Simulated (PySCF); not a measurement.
**C$_{2}$H$_{7}$ClOSi$_{3}$: density, localisation and related maps**

The calculation's input:

```
{"job": {"kind": "nmr", "xc": "PBE0", "basis": "pcSseg-1"}, "charge": 0, "multiplicity": 1}
Cl     3.638016    -1.327143     0.927611
Si     2.484618     0.109816     0.081932
Si     0.349932    -0.134569     0.890653
C     -0.790513    -1.324199    -0.042498
C     -1.793690    -0.705517    -0.667407
Si    -1.791655     1.166635    -0.439341
O     -0.435456     1.251277     0.477085
H      2.648851    -0.061926    -1.368502
H      3.155436     1.374612     0.402407
H      0.149863    -0.290610     2.338443
H     -0.665512    -2.398500    -0.084282
H     -2.531932    -1.250563    -1.240415
H     -1.514170     1.921993    -1.655498
H     -2.904465     1.668221     0.357645
```

Command:

```sh
OMP_NUM_THREADS=1 python probes_run.py task.json out
```

Geometry: GFN2-xTB.

Theory: PySCF 2.14.0, PBE0/pcSseg-1, SCF density, gas phase, non-relativistic.

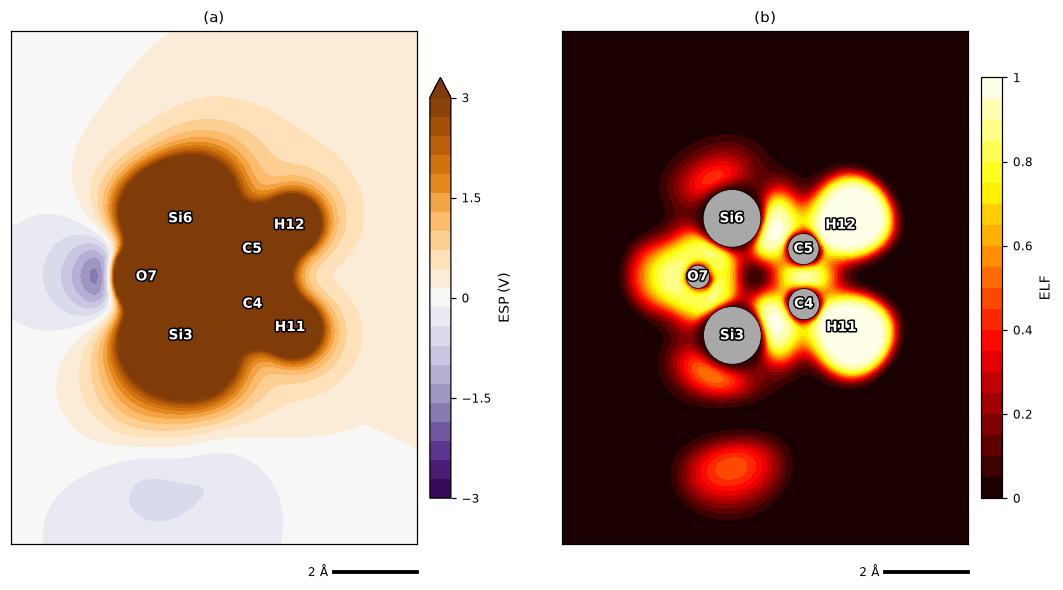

Figure 1. (a) electrostatic potential; (b) electron localisation function on the plane of atoms C4, C5 and H12. Grey discs cover the atomic cores in the ELF map.

### Describe what can be read from this map.

The plane passes through Si, C, O and H nuclei.
C–C (1.33 Å): the ELF peaks at about 0.90 between the atoms: a short, multiple covalent bond.
Si–O (1.64 Å): the ELF peaks at about 0.85 between the atoms: a shared but strongly polarised pair.
C–Si (1.89 Å): the ELF peaks at about 0.95 between the atoms; localised, covalent bonding.
C–H (1.08 Å): the ELF climbs to about 1 towards the hydrogen, as it does in any bond to H; an ordinary covalent bond to hydrogen.
The ELF also peaks beside O7, away from the bonds: lone-pair regions.
In this plane, outside the dense part of the molecule, the potential is most negative (−1.6 V) near O7.

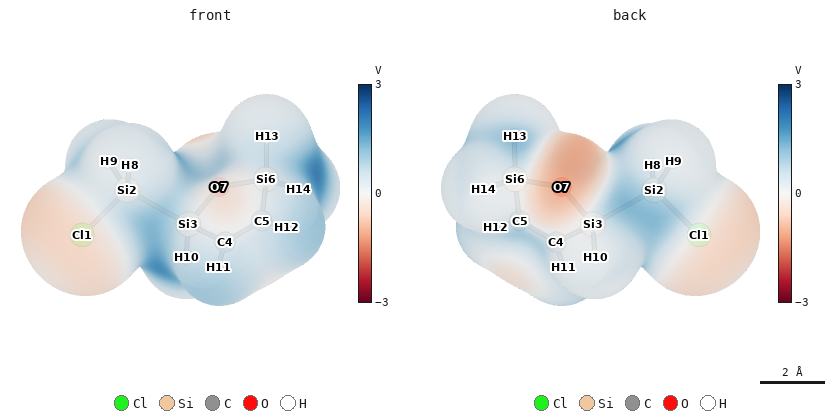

Figure 2. The molecular electrostatic potential painted on the density surface at 0.002 e/bohr³, seen from the front and from behind; red is negative and blue positive.

### Where is the surface potential most negative and most positive?

The most negative region (about −1.1 V) lies over O7, the most positive (about +2.0 V) over Si6. O7 is a likely acceptor of a hydrogen bond.

Run time: the PBE0/pcSseg-1 NMR shielding run behind this (14 atoms in its input) took 37 s of wall time on one thread of Arm Neoverse V1, with a peak memory of 0.82 GiB. The host was shared, so the time is rough.
